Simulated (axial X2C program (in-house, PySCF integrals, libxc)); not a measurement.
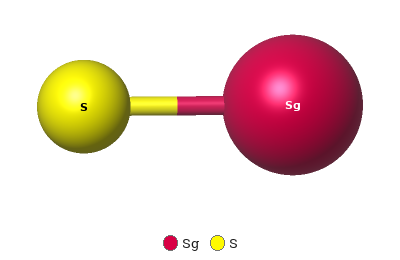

*The molecule at the reference distance of 2.209 Å.*

## SgS⁻: relativistic diatomic calculation

System: SgS⁻, single determinant with Ω = 1/2.
Method: PBE0, two-component X2C with atomic mean-field Coulomb and Gaunt terms, Sg dyall-acv3z, S dyall-av3z (cores contracted) (axial X2C program (in-house, PySCF integrals, libxc)).

### The input
```
{"zs": [106, 16], "q": -1, "bas": ["dyall-acv3z", "dyall-av3z"], "levels": ["PBE0", "HF", "B3LYP"], "cc": true, "r0": 2.22, "thr": -1.0, "nmax": 90, "npts": 10, "nst": 2, "ntry": 6}
```

The line is the task of a batch: nuclear charges, charge, bases, the levels to run, a first guess of the distance and further settings. This report covers PBE0 with spin-orbit coupling. The log is that of the reference distance 2.209 Å.

Launched within a batch (the task file carries these settings):
```bash
python <driver script> task.json out
```

### The program's output
```
two-component X2C + atomic mean field  PBE0
basis functions 293  fitting functions 1310  grid points 5081
iter        total energy     max residual
   1     -41064.578075252     1.21e+01
   2     -41065.967728646     7.70e-01
   3     -41066.044492492     1.23e-01
   4     -41066.058916749     1.46e-01
   5     -41066.060877995     3.30e-02
   6     -41066.063384746     4.99e-02
   7     -41066.064032251     3.31e-02
   8     -41066.064234919     2.92e-03
   9     -41066.064240158     2.12e-03
  10     -41066.064242444     5.00e-04
  11     -41066.064242589     4.43e-04
  12     -41066.064242682     9.09e-05
  13     -41066.064242703     9.65e-05
  14     -41066.064242710     3.29e-05
  15     -41066.064242711     8.04e-06
converged
one-electron -56188.82040743  Coulomb 15436.44530633  exact exchange -163.92474996  xc functional -505.01844189  nuclear repulsion 406.28544578  atomic mean-field constant -51.03139554
```

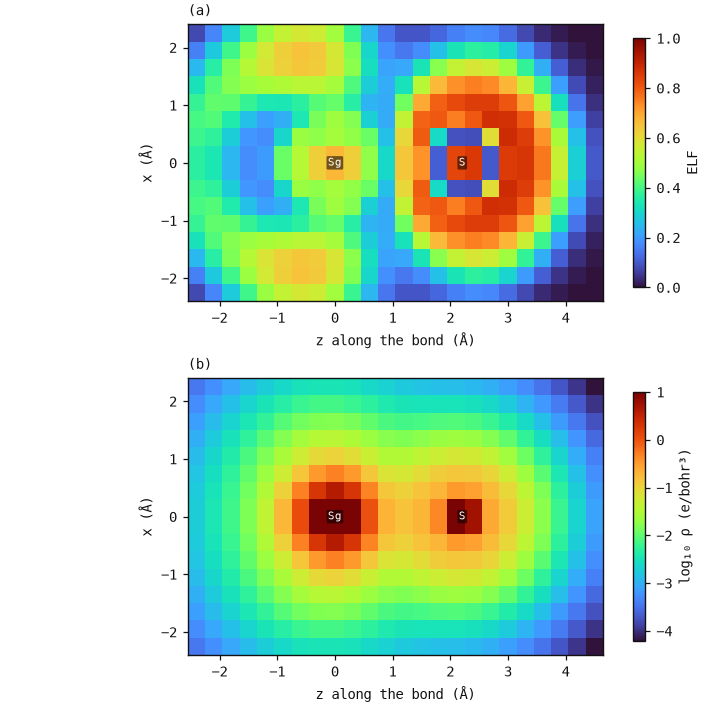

*(a) electron localisation function; (b) electron density on a logarithmic scale, in a plane that holds the axis, at 2.21 Å, on points 0.3 Å apart (one half computed, the other mirrored); the structure near the nuclei is finer than these points.*

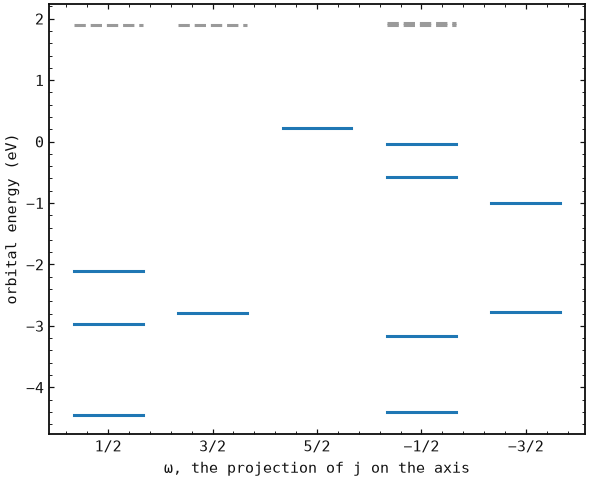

*Orbital energies near the frontier at 2.21 Å, filled (solid) and empty (dashed).*

The highest filled spinor (5/2; 97 % Sg d) lies at 0.23 eV, the lowest empty one (−1/2; 98 % Sg p) at 1.89 eV. A filled level above zero is held only by the finite basis .

### Outcome

```tsv
quantity	value
outcome	not converged in a step after the SCF shown
hardware	1 thread of AMD EPYC (Zen 3), 24 GiB of memory available, shared host
wall time	2.8 s
peak memory	0.9 GiB
```

### What went wrong

The SCF whose log is shown converged, but a later step did not. The run therefore gave no full result.
